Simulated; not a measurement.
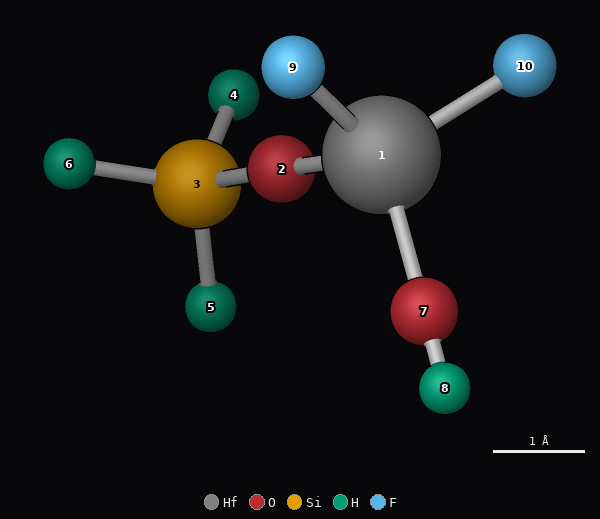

Figure 1. The input geometry (ball-and-stick view, seen at a tilt; atoms are numbered from 1 in the order of the input). Sticks mark near contacts.

## Run report: HfSiH4O2F2, molecular dynamics (part 1 of 4)

HfSiH4O2F2, computed with RHF/def2-SVP.

It belongs to a series of runs on one base structure; here: dynamics from the start. Figures and captions count atoms from 1; the log counts them from 0 in places.

**What the program printed**
```
Engine: dft, x86_64-unknown-linux-gnu
Functional definition: HF
  exchange = exact_x
  correlation = 0
1288 factors; integrals over basis functions are off by at most 3.4e-4 eV
mean field evaluation 1: about -18695.5315 eV, gradient 6.4e1 eV
mean field evaluation 2: about -18695.6159 eV, gradient 6.4e1 eV
mean field evaluation 4: about -18703.0042 eV, gradient 2.6e0 eV
mean field evaluation 8: about -18703.0664 eV, gradient 3.1e-1 eV
mean field -18703.06667350 eV, -687.3250228572 hartree, gradient 7.1e-6 eV, S^2 0.000000; 0 other end points of the search recorded, 0 dependent functions left out
the calculation of the forces begins
reference -18703.06667350 eV, -687.3250228572 hartree; 32, 32 occupied and 94, 94 virtual orbitals, 1288 factors
md step     0: t =     0.00 fs  T =   700.0 K  F+E_penalty+E_count = -18703.06667350 eV  E_kin = 0.723856 eV  conserved = -18702.34281750 eV  (41 SCF iters)
these checks for a lower state are left out or cut short: starts, cluster_reference, orbital_swaps, neighbouring_geometries, increment
1288 factors; integrals over basis functions are off by at most 3.4e-4 eV
mean field evaluation 16: about -18702.8463 eV, gradient 3.4e0 eV
mean field -18703.05113276 eV, -687.3244517455 hartree, gradient 1.1e-5 eV, S^2 0.000000; 0 other end points of the search recorded, 0 dependent functions left out
the calculation of the forces begins
reference -18703.05113276 eV, -687.3244517455 hartree; 32, 32 occupied and 94, 94 virtual orbitals, 1288 factors
md step     1: t =     0.50 fs  T =   685.3 K  F+E_penalty+E_count = -18703.05113276 eV  E_kin = 0.708660 eV  conserved = -18702.34247240 eV  (38 SCF iters)
[... from here on the SCF iterations and repeated set-up lines of each step are left out, up to the last step ...]
md step     2: t =     1.00 fs  T =   648.2 K  F+E_penalty+E_count = -18703.01148895 eV  E_kin = 0.670294 eV  conserved = -18702.34119473 eV  (37 SCF iters)
md step     3: t =     1.50 fs  T =   607.0 K  F+E_penalty+E_count = -18702.96753304 eV  E_kin = 0.627656 eV  conserved = -18702.33987704 eV  (37 SCF iters)
md step     4: t =     2.00 fs  T =   579.6 K  F+E_penalty+E_count = -18702.93902219 eV  E_kin = 0.599350 eV  conserved = -18702.33967355 eV  (38 SCF iters)
md step     5: t =     2.50 fs  T =   569.1 K  F+E_penalty+E_count = -18702.92911940 eV  E_kin = 0.588444 eV  conserved = -18702.34067824 eV  (38 SCF iters)
md step     6: t =     3.00 fs  T =   562.1 K  F+E_penalty+E_count = -18702.92304588 eV  E_kin = 0.581230 eV  conserved = -18702.34182040 eV  (38 SCF iters)
md step     7: t =     3.50 fs  T =   542.7 K  F+E_penalty+E_count = -18702.90331872 eV  E_kin = 0.561175 eV  conserved = -18702.34215053 eV  (38 SCF iters)
md step     8: t =     4.00 fs  T =   505.2 K  F+E_penalty+E_count = -18702.86405551 eV  E_kin = 0.522460 eV  conserved = -18702.34160583 eV  (38 SCF iters)
md step     9: t =     4.50 fs  T =   456.6 K  F+E_penalty+E_count = -18702.81277866 eV  E_kin = 0.472113 eV  conserved = -18702.34067897 eV  (38 SCF iters)
md step    10: t =     5.00 fs  T =   409.6 K  F+E_penalty+E_count = -18702.76343864 eV  E_kin = 0.423582 eV  conserved = -18702.33987423 eV  (38 SCF iters)
md step    11: t =     5.50 fs  T =   376.3 K  F+E_penalty+E_count = -18702.72854575 eV  E_kin = 0.389079 eV  conserved = -18702.33948864 eV  (39 SCF iters)
md step    12: t =     6.00 fs  T =   362.2 K  F+E_penalty+E_count = -18702.71419571 eV  E_kin = 0.374595 eV  conserved = -18702.33962869 eV  (38 SCF iters)
md step    13: t =     6.50 fs  T =   365.5 K  F+E_penalty+E_count = -18702.71817610 eV  E_kin = 0.377951 eV  conserved = -18702.34025870 eV  (38 SCF iters)
md step    14: t =     7.00 fs  T =   376.6 K  F+E_penalty+E_count = -18702.73058990 eV  E_kin = 0.389442 eV  conserved = -18702.34118928 eV  (38 SCF iters)
md step    15: t =     7.50 fs  T =   382.1 K  F+E_penalty+E_count = -18702.73714262 eV  E_kin = 0.395168 eV  conserved = -18702.34202426 eV  (37 SCF iters)
md step    16: t =     8.00 fs  T =   370.8 K  F+E_penalty+E_count = -18702.72562067 eV  E_kin = 0.383475 eV  conserved = -18702.34220552 eV  (37 SCF iters)
md step    17: t =     8.50 fs  T =   341.4 K  F+E_penalty+E_count = -18702.69434718 eV  E_kin = 0.353048 eV  conserved = -18702.34136864 eV  (36 SCF iters)
md step    18: t =     9.00 fs  T =   306.7 K  F+E_penalty+E_count = -18702.65695634 eV  E_kin = 0.317117 eV  conserved = -18702.33991829 eV  (37 SCF iters)
md step    19: t =     9.50 fs  T =   286.8 K  F+E_penalty+E_count = -18702.63556527 eV  E_kin = 0.296625 eV  conserved = -18702.33903018 eV  (38 SCF iters)
md step    20: t =    10.00 fs  T =   294.0 K  F+E_penalty+E_count = -18702.64346691 eV  E_kin = 0.304065 eV  conserved = -18702.33950254 eV  (38 SCF iters)
md step    21: t =    10.50 fs  T =   322.1 K  F+E_penalty+E_count = -18702.67377177 eV  E_kin = 0.333094 eV  conserved = -18702.34079085 eV  (42 SCF iters)
md step    22: t =    11.00 fs  T =   353.4 K  F+E_penalty+E_count = -18702.70704552 eV  E_kin = 0.365447 eV  conserved = -18702.34172674 eV  (38 SCF iters)
md step    23: t =    11.50 fs  T =   373.9 K  F+E_penalty+E_count = -18702.72830348 eV  E_kin = 0.386682 eV  conserved = -18702.34176596 eV  (38 SCF iters)
md step    24: t =    12.00 fs  T =   381.8 K  F+E_penalty+E_count = -18702.73579984 eV  E_kin = 0.394794 eV  conserved = -18702.34116909 eV  (38 SCF iters)
md step    25: t =    12.50 fs  T =   384.5 K  F+E_penalty+E_count = -18702.73791672 eV  E_kin = 0.397644 eV  conserved = -18702.34045572 eV  (38 SCF iters)
md step    26: t =    13.00 fs  T =   392.3 K  F+E_penalty+E_count = -18702.74542637 eV  E_kin = 0.405625 eV  conserved = -18702.34000599 eV  (38 SCF iters)
md step    27: t =    13.50 fs  T =   411.5 K  F+E_penalty+E_count = -18702.76532699 eV  E_kin = 0.425563 eV  conserved = -18702.33999112 eV  (38 SCF iters)
md step    28: t =    14.00 fs  T =   442.6 K  F+E_penalty+E_count = -18702.79783571 eV  E_kin = 0.457656 eV  conserved = -18702.34043266 eV  (38 SCF iters)
md step    29: t =    14.50 fs  T =   478.7 K  F+E_penalty+E_count = -18702.83595360 eV  E_kin = 0.495005 eV  conserved = -18702.34122990 eV  (37 SCF iters)
md step    30: t =    15.00 fs  T =   508.1 K  F+E_penalty+E_count = -18702.86725130 eV  E_kin = 0.525446 eV  conserved = -18702.34211787 eV  (37 SCF iters)
md step    31: t =    15.50 fs  T =   518.4 K  F+E_penalty+E_count = -18702.87837213 eV  E_kin = 0.536086 eV  conserved = -18702.34263199 eV  (37 SCF iters)
md step    32: t =    16.00 fs  T =   503.4 K  F+E_penalty+E_count = -18702.86239539 eV  E_kin = 0.520509 eV  conserved = -18702.34226693 eV  (37 SCF iters)
md step    33: t =    16.50 fs  T =   469.5 K  F+E_penalty+E_count = -18702.82610357 eV  E_kin = 0.485537 eV  conserved = -18702.34098034 eV  (37 SCF iters)
md step    34: t =    17.00 fs  T =   435.7 K  F+E_penalty+E_count = -18702.78970632 eV  E_kin = 0.450530 eV  conserved = -18702.33962116 eV  (38 SCF iters)
md step    35: t =    17.50 fs  T =   420.5 K  F+E_penalty+E_count = -18702.77375532 eV  E_kin = 0.434868 eV  conserved = -18702.33936339 eV  (38 SCF iters)
md step    36: t =    18.00 fs  T =   427.8 K  F+E_penalty+E_count = -18702.78220256 eV  E_kin = 0.442330 eV  conserved = -18702.34038044 eV  (37 SCF iters)
md step    37: t =    18.50 fs  T =   443.7 K  F+E_penalty+E_count = -18702.79992852 eV  E_kin = 0.458834 eV  conserved = -18702.34163557 eV  (38 SCF iters)
md step    38: t =    19.00 fs  T =   450.6 K  F+E_penalty+E_count = -18702.80752955 eV  E_kin = 0.465975 eV  conserved = -18702.34213139 eV  (38 SCF iters)
md step    39: t =    19.50 fs  T =   440.2 K  F+E_penalty+E_count = -18702.79634272 eV  E_kin = 0.455212 eV  conserved = -18702.34174299 eV  (38 SCF iters)
md step    40: t =    20.00 fs  T =   416.7 K  F+E_penalty+E_count = -18702.77122403 eV  E_kin = 0.430937 eV  conserved = -18702.34093488 eV  (37 SCF iters)
md step    41: t =    20.50 fs  T =   391.2 K  F+E_penalty+E_count = -18702.74407615 eV  E_kin = 0.404551 eV  conserved = -18702.34020759 eV  (38 SCF iters)
md step    42: t =    21.00 fs  T =   374.2 K  F+E_penalty+E_count = -18702.72608208 eV  E_kin = 0.386939 eV  conserved = -18702.33985903 eV  (38 SCF iters)
md step    43: t =    21.50 fs  T =   370.8 K  F+E_penalty+E_count = -18702.72271774 eV  E_kin = 0.383473 eV  conserved = -18702.33999515 eV  (37 SCF iters)
md step    44: t =    22.00 fs  T =   379.1 K  F+E_penalty+E_count = -18702.73185105 eV  E_kin = 0.392054 eV  conserved = -18702.34058223 eV  (42 SCF iters)
md step    45: t =    22.50 fs  T =   390.4 K  F+E_penalty+E_count = -18702.74431648 eV  E_kin = 0.403698 eV  conserved = -18702.34144092 eV  (37 SCF iters)
md step    46: t =    23.00 fs  T =   392.3 K  F+E_penalty+E_count = -18702.74701487 eV  E_kin = 0.405678 eV  conserved = -18702.34219785 eV  (38 SCF iters)
md step    47: t =    23.50 fs  T =   374.8 K  F+E_penalty+E_count = -18702.72903512 eV  E_kin = 0.387615 eV  conserved = -18702.34231930 eV  (38 SCF iters)
md step    48: t =    24.00 fs  T =   337.8 K  F+E_penalty+E_count = -18702.68977380 eV  E_kin = 0.349273 eV  conserved = -18702.34143767 eV  (38 SCF iters)
md step    49: t =    24.50 fs  T =   294.8 K  F+E_penalty+E_count = -18702.64376546 eV  E_kin = 0.304813 eV  conserved = -18702.33992281 eV  (38 SCF iters)
md step    50: t =    25.00 fs  T =   267.2 K  F+E_penalty+E_count = -18702.61428994 eV  E_kin = 0.276346 eV  conserved = -18702.33894496 eV  (38 SCF iters)
md step    51: t =    25.50 fs  T =   268.5 K  F+E_penalty+E_count = -18702.61602714 eV  E_kin = 0.277682 eV  conserved = -18702.33937660 eV  (39 SCF iters)
md step    52: t =    26.00 fs  T =   293.0 K  F+E_penalty+E_count = -18702.64261978 eV  E_kin = 0.302942 eV  conserved = -18702.34074186 eV  (38 SCF iters)
md step    53: t =    26.50 fs  T =   321.7 K  F+E_penalty+E_count = -18702.67337826 eV  E_kin = 0.332645 eV  conserved = -18702.34183496 eV  (38 SCF iters)
md step    54: t =    27.00 fs  T =   338.4 K  F+E_penalty+E_count = -18702.69082848 eV  E_kin = 0.349958 eV  conserved = -18702.34201312 eV  (38 SCF iters)
md step    55: t =    27.50 fs  T =   339.1 K  F+E_penalty+E_count = -18702.69095993 eV  E_kin = 0.350673 eV  conserved = -18702.34147197 eV  (38 SCF iters)
md step    56: t =    28.00 fs  T =   330.4 K  F+E_penalty+E_count = -18702.68114777 eV  E_kin = 0.341654 eV  conserved = -18702.34072252 eV  (38 SCF iters)
md step    57: t =    28.50 fs  T =   322.7 K  F+E_penalty+E_count = -18702.67260929 eV  E_kin = 0.333713 eV  conserved = -18702.34016814 eV  (38 SCF iters)
md step    58: t =    29.00 fs  T =   324.2 K  F+E_penalty+E_count = -18702.67390914 eV  E_kin = 0.335213 eV  conserved = -18702.34001184 eV  (38 SCF iters)
md step    59: t =    29.50 fs  T =   337.0 K  F+E_penalty+E_count = -18702.68744928 eV  E_kin = 0.348505 eV  conserved = -18702.34030670 eV  (38 SCF iters)
md step    60: t =    30.00 fs  T =   356.8 K  F+E_penalty+E_count = -18702.70851763 eV  E_kin = 0.368946 eV  conserved = -18702.34098272 eV  (38 SCF iters)
md step    61: t =    30.50 fs  T =   373.5 K  F+E_penalty+E_count = -18702.72656912 eV  E_kin = 0.386229 eV  conserved = -18702.34180455 eV  (38 SCF iters)
md step    62: t =    31.00 fs  T =   375.6 K  F+E_penalty+E_count = -18702.72924452 eV  E_kin = 0.388433 eV  conserved = -18702.34233076 eV  (38 SCF iters)
md step    63: t =    31.50 fs  T =   356.8 K  F+E_penalty+E_count = -18702.70939722 eV  E_kin = 0.368922 eV  conserved = -18702.34204990 eV  (38 SCF iters)
md step    64: t =    32.00 fs  T =   322.3 K  F+E_penalty+E_count = -18702.67252791 eV  E_kin = 0.333299 eV  conserved = -18702.34085533 eV  (38 SCF iters)
md step    65: t =    32.50 fs  T =   289.8 K  F+E_penalty+E_count = -18702.63747060 eV  E_kin = 0.299626 eV  conserved = -18702.33951850 eV  (38 SCF iters)
md step    66: t =    33.00 fs  T =   277.4 K  F+E_penalty+E_count = -18702.62439676 eV  E_kin = 0.286891 eV  conserved = -18702.33922477 eV  (38 SCF iters)
md step    67: t =    33.50 fs  T =   289.3 K  F+E_penalty+E_count = -18702.63768961 eV  E_kin = 0.299203 eV  conserved = -18702.34025181 eV  (42 SCF iters)
md step    68: t =    34.00 fs  T =   311.6 K  F+E_penalty+E_count = -18702.66202495 eV  E_kin = 0.322224 eV  conserved = -18702.34161675 eV  (38 SCF iters)
md step    69: t =    34.50 fs  T =   324.9 K  F+E_penalty+E_count = -18702.67638319 eV  E_kin = 0.335991 eV  conserved = -18702.34226233 eV  (38 SCF iters)
md step    70: t =    35.00 fs  T =   318.9 K  F+E_penalty+E_count = -18702.66987037 eV  E_kin = 0.329814 eV  conserved = -18702.34198137 eV  (38 SCF iters)
md step    71: t =    35.50 fs  T =   296.4 K  F+E_penalty+E_count = -18702.64571344 eV  E_kin = 0.306492 eV  conserved = -18702.34120108 eV  (38 SCF iters)
md step    72: t =    36.00 fs  T =   267.9 K  F+E_penalty+E_count = -18702.61540362 eV  E_kin = 0.277009 eV  conserved = -18702.34042436 eV  (38 SCF iters)
md step    73: t =    36.50 fs  T =   244.7 K  F+E_penalty+E_count = -18702.59095143 eV  E_kin = 0.253066 eV  conserved = -18702.33996225 eV  (38 SCF iters)
md step    74: t =    37.00 fs  T =   233.9 K  F+E_penalty+E_count = -18702.57968621 eV  E_kin = 0.241869 eV  conserved = -18702.33993892 eV  (39 SCF iters)
md step    75: t =    37.50 fs  T =   235.8 K  F+E_penalty+E_count = -18702.58203738 eV  E_kin = 0.243856 eV  conserved = -18702.34034724 eV  (38 SCF iters)
md step    76: t =    38.00 fs  T =   244.5 K  F+E_penalty+E_count = -18702.59163777 eV  E_kin = 0.252799 eV  conserved = -18702.34105161 eV  (38 SCF iters)
md step    77: t =    38.50 fs  T =   249.7 K  F+E_penalty+E_count = -18702.59771661 eV  E_kin = 0.258245 eV  conserved = -18702.34173396 eV  (38 SCF iters)
md step    78: t =    39.00 fs  T =   242.5 K  F+E_penalty+E_count = -18702.59037967 eV  E_kin = 0.250791 eV  conserved = -18702.34190051 eV  (38 SCF iters)
md step    79: t =    39.50 fs  T =   221.8 K  F+E_penalty+E_count = -18702.56817918 eV  E_kin = 0.229375 eV  conserved = -18702.34116389 eV  (38 SCF iters)
md step    80: t =    40.00 fs  T =   199.1 K  F+E_penalty+E_count = -18702.54332423 eV  E_kin = 0.205925 eV  conserved = -18702.33980276 eV  (38 SCF iters)
md step    81: t =    40.50 fs  T =   193.6 K  F+E_penalty+E_count = -18702.53665321 eV  E_kin = 0.200185 eV  conserved = -18702.33891417 eV  (38 SCF iters)
md step    82: t =    41.00 fs  T =   217.0 K  F+E_penalty+E_count = -18702.56133021 eV  E_kin = 0.224408 eV  conserved = -18702.33941271 eV  (38 SCF iters)
md step    83: t =    41.50 fs  T =   262.6 K  F+E_penalty+E_count = -18702.60986431 eV  E_kin = 0.271509 eV  conserved = -18702.34089917 eV  (38 SCF iters)
md step    84: t =    42.00 fs  T =   309.7 K  F+E_penalty+E_count = -18702.65977803 eV  E_kin = 0.320245 eV  conserved = -18702.34214137 eV  (38 SCF iters)
md step    85: t =    42.50 fs  T =   340.1 K  F+E_penalty+E_count = -18702.69146145 eV  E_kin = 0.351738 eV  conserved = -18702.34240639 eV  (38 SCF iters)
md step    86: t =    43.00 fs  T =   348.7 K  F+E_penalty+E_count = -18702.69966308 eV  E_kin = 0.360580 eV  conserved = -18702.34184563 eV  (38 SCF iters)
md step    87: t =    43.50 fs  T =   342.3 K  F+E_penalty+E_count = -18702.69210163 eV  E_kin = 0.353954 eV  conserved = -18702.34099111 eV  (38 SCF iters)
md step    88: t =    44.00 fs  T =   332.9 K  F+E_penalty+E_count = -18702.68166328 eV  E_kin = 0.344293 eV  conserved = -18702.34029371 eV  (38 SCF iters)
md step    89: t =    44.50 fs  T =   330.9 K  F+E_penalty+E_count = -18702.67920501 eV  E_kin = 0.342210 eV  conserved = -18702.33999889 eV  (39 SCF iters)
md step    90: t =    45.00 fs  T =   340.7 K  F+E_penalty+E_count = -18702.68937383 eV  E_kin = 0.352272 eV  conserved = -18702.34018745 eV  (42 SCF iters)
md step    91: t =    45.50 fs  T =   359.3 K  F+E_penalty+E_count = -18702.70917376 eV  E_kin = 0.371537 eV  conserved = -18702.34080868 eV  (37 SCF iters)
md step    92: t =    46.00 fs  T =   377.7 K  F+E_penalty+E_count = -18702.72891173 eV  E_kin = 0.390533 eV  conserved = -18702.34164303 eV  (38 SCF iters)
md step    93: t =    46.50 fs  T =   384.0 K  F+E_penalty+E_count = -18702.73597943 eV  E_kin = 0.397087 eV  conserved = -18702.34225260 eV  (37 SCF iters)
md step    94: t =    47.00 fs  T =   370.6 K  F+E_penalty+E_count = -18702.72184836 eV  E_kin = 0.383205 eV  conserved = -18702.34210039 eV  (37 SCF iters)
md step    95: t =    47.50 fs  T =   340.9 K  F+E_penalty+E_count = -18702.68995393 eV  E_kin = 0.352489 eV  conserved = -18702.34101368 eV  (37 SCF iters)
md step    96: t =    48.00 fs  T =   310.8 K  F+E_penalty+E_count = -18702.65742587 eV  E_kin = 0.321363 eV  conserved = -18702.33969667 eV  (37 SCF iters)
md step    97: t =    48.50 fs  T =   298.2 K  F+E_penalty+E_count = -18702.64403133 eV  E_kin = 0.308385 eV  conserved = -18702.33936092 eV  (38 SCF iters)
md step    98: t =    49.00 fs  T =   307.6 K  F+E_penalty+E_count = -18702.65467773 eV  E_kin = 0.318092 eV  conserved = -18702.34038054 eV  (38 SCF iters)
md step    99: t =    49.50 fs  T =   325.1 K  F+E_penalty+E_count = -18702.67414902 eV  E_kin = 0.336225 eV  conserved = -18702.34180527 eV  (38 SCF iters)
md step   100: t =    50.00 fs  T =   330.8 K  F+E_penalty+E_count = -18702.68062615 eV  E_kin = 0.342087 eV  conserved = -18702.34251003 eV  (38 SCF iters)
md step   101: t =    50.50 fs  T =   313.6 K  F+E_penalty+E_count = -18702.66240510 eV  E_kin = 0.324246 eV  conserved = -18702.34221900 eV  (38 SCF iters)
md step   102: t =    51.00 fs  T =   276.3 K  F+E_penalty+E_count = -18702.62290963 eV  E_kin = 0.285706 eV  conserved = -18702.34134643 eV  (39 SCF iters)
md step   103: t =    51.50 fs  T =   231.0 K  F+E_penalty+E_count = -18702.57508632 eV  E_kin = 0.238881 eV  conserved = -18702.34041995 eV  (38 SCF iters)
md step   104: t =    52.00 fs  T =   191.3 K  F+E_penalty+E_count = -18702.53328817 eV  E_kin = 0.197772 eV  conserved = -18702.33979146 eV  (39 SCF iters)
md step   105: t =    52.50 fs  T =   166.5 K  F+E_penalty+E_count = -18702.50744617 eV  E_kin = 0.172148 eV  conserved = -18702.33962602 eV  (39 SCF iters)
```

The run behind this (10 atoms in its input) took 1.8 min of wall time on 4 threads of AMD EPYC 9R45 (Zen 5), with a peak memory of 0.31 GiB. The command was `dft run input.yaml --threads 4 --pin off --max-ram 5120MiB --backend cpu --events-out ev --progress --plain --runs-dir out`. The host was shared with other jobs. The program was a development build.
